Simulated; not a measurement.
CH₆AlBO (SMILES OC[BH][AlH2])

Input

```
crystal:
  periodic: [false, false, false]
  atoms:
    - {symbol: O, position_ang: [-1.246698, -1.098788, -1.645692]}
    - {symbol: C, position_ang: [-0.228620, -0.342441, -1.019907]}
    - {symbol: B, position_ang: [-0.406588, -0.169382, 0.512715]}
    - {symbol: Al, position_ang: [0.924577, 0.897603, 1.781417]}
    - {symbol: H, position_ang: [-1.058065, -1.155540, -2.585743]}
    - {symbol: H, position_ang: [0.771010, -0.786112, -1.189267]}
    - {symbol: H, position_ang: [-0.148420, 0.671955, -1.455882]}
    - {symbol: H, position_ang: [-1.376582, -0.682510, 1.006551]}
    - {symbol: H, position_ang: [2.136213, 0.164782, 2.514830]}
    - {symbol: H, position_ang: [0.716273, 2.449431, 2.083877]}
basis:
  gaussian: {orbitals: def2-TZVPP}
hamiltonian: {xc: pbe0, dispersion: d4}
output: {orbitals: {seedname: orbitals}}
```

Run with:

```sh
dft run in.yaml --threads 2 --pin off --events-out ev --progress --plain --max-ram 4352MiB
```

Geometry: PBE0-D4/def2-TZVP.

Method: RKS PBE0-D4/def2-TZVPP.

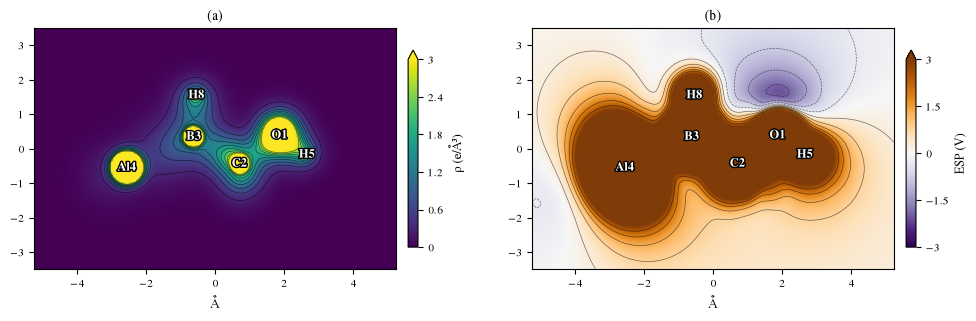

Figure 1. (a) electron density; (b) molecular electrostatic potential on the plane of atoms C2, O1 and H5.

Interpret the plot.

Answer. Atoms in the plane: O, C, B, Al and H. C–O (1.41 Å): the density is about 2 e/Å³ at the midpoint, with its minimum of 1.8 e/Å³ about 0.5 Å from C. C–B (1.55 Å): the density is about 1.5 e/Å³ at the midpoint. Al–B (2.13 Å): ρ at the midpoint is about 0.59 e/Å³. O–H (0.96 Å): the density is about 3.8 e/Å³ at the midpoint. B–H (1.20 Å): ρ at the midpoint is about 1.2 e/Å³. In this plane, outside the dense part of the molecule, the potential is most negative (−2.0 V) near O1.

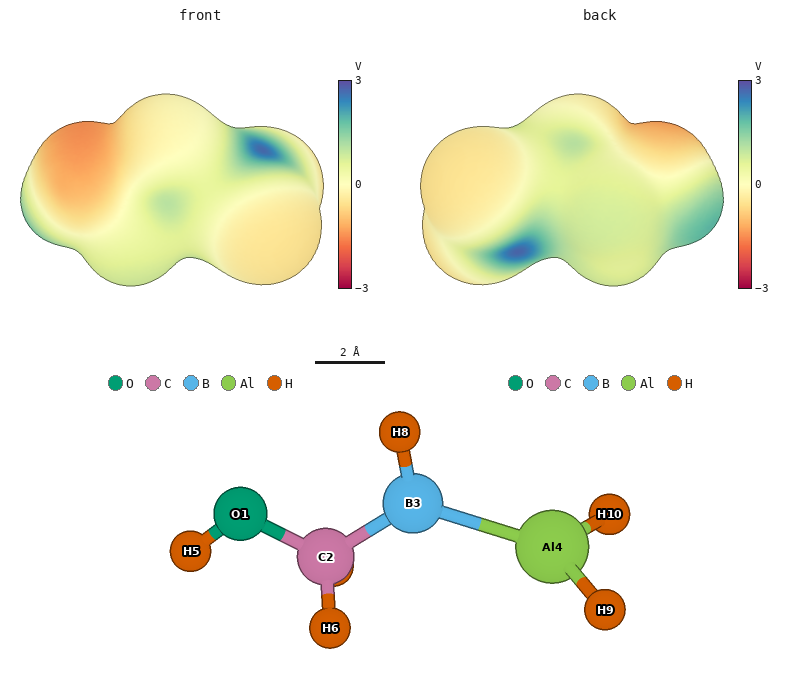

Figure 2. The molecular electrostatic potential painted on the density surface at 0.001 e/bohr³, seen from the front and from behind; red is negative and blue positive. The bare structure is drawn below in the same view.

Which sites attract a positive test charge, and which a negative one?

Answer. A positive charge is drawn to the negative regions and a negative charge to the positive ones. The most negative region (about −1.4 V, or −32 kcal/mol for a unit charge) lies over O1, the most positive (about +2.6 V, or +60 kcal/mol for a unit charge) over Al4. O1 is a likely acceptor of a hydrogen bond.

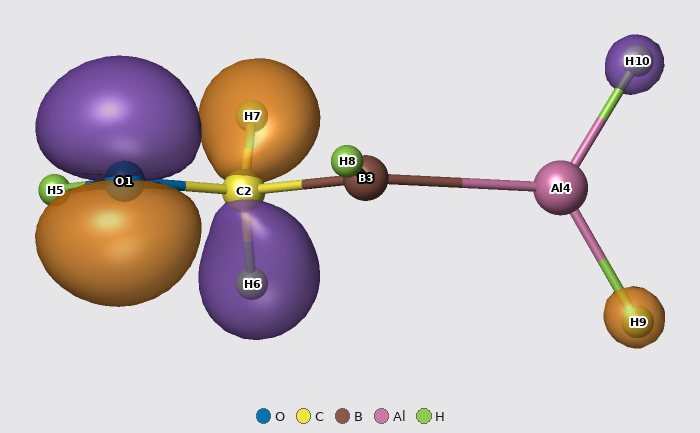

Figure 3. The HOMO−1 at ±0.15 Å⁻³ᐟ² (orange and purple are the two phases), seen from one side.

Where does this orbital lie, and at what energy?

Answer. Its weight (Hirshfeld) is mainly on O1 (about 60 %), C2 (about 10 %), H7 (about 5 %) and H6 (about 5 %). Its energy is −8.04 eV.

Run time: the PBE0-D4/def2-TZVPP single point behind this (10 atoms in its input) took 3.3 s of wall time on 2 threads of Arm Neoverse V2. The host was shared, so the time is rough. The program was a development build.
